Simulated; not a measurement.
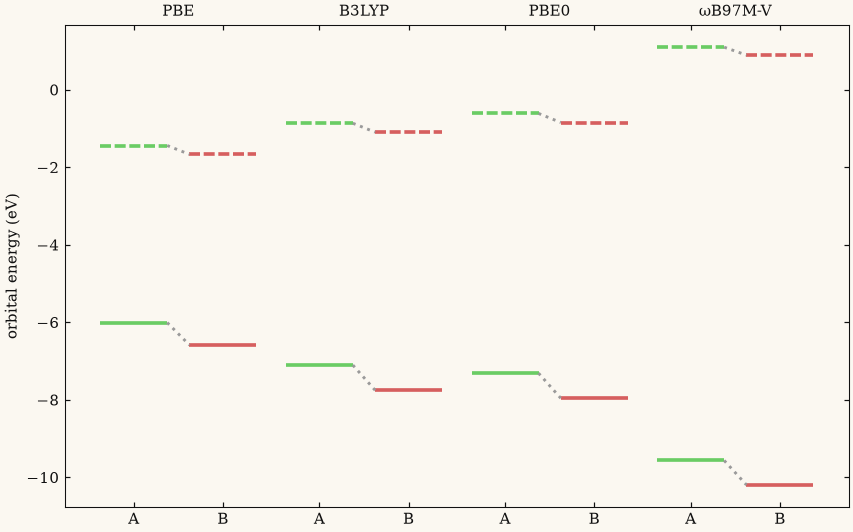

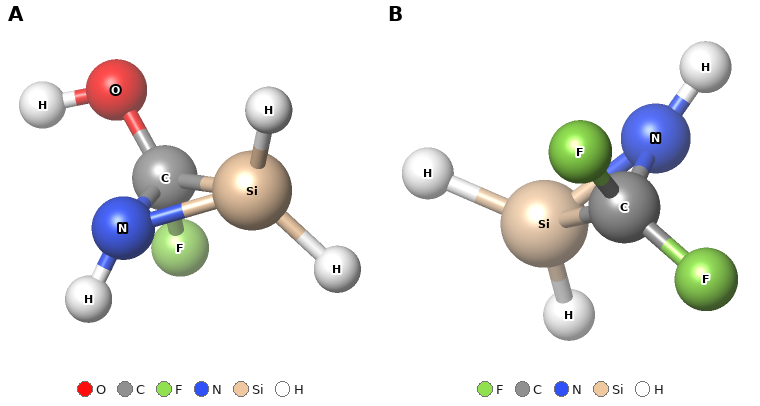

One change: A, CH₄FNOSi (SMILES O[C@]1(F)N[SiH2]1), becomes B, CH₃F₂NSi (SMILES FC1(F)N[SiH2]1). OH on C is replaced by F. HOMO (solid) and LUMO (dashed) computed in def2-TZVPP at PBE0-D4/def2-TZVP geometries, both minima by their frequencies, gas phase. Empty levels above zero depend strongly on the basis.

What does the change do to HOMO and LUMO?

PBE: the HOMO falls by 0.58 eV, the LUMO falls by 0.23 eV, and the separation goes from 4.57 to 4.92 eV. B3LYP: the HOMO falls by 0.65 eV, the LUMO falls by 0.23 eV, and the separation goes from 6.24 to 6.66 eV. PBE0: the HOMO falls by 0.65 eV, the LUMO falls by 0.23 eV, and the separation goes from 6.70 to 7.11 eV. ωB97M-V: the HOMO falls by 0.63 eV, the LUMO falls by 0.20 eV, and the separation goes from 10.66 to 11.09 eV.

Do the functionals agree on the effect?

They agree on the direction for both levels; the HOMO shift lies between −0.65 and −0.58 eV and the LUMO shift between −0.23 and −0.20 eV, while the separations themselves differ by up to 6.2 eV between functionals.
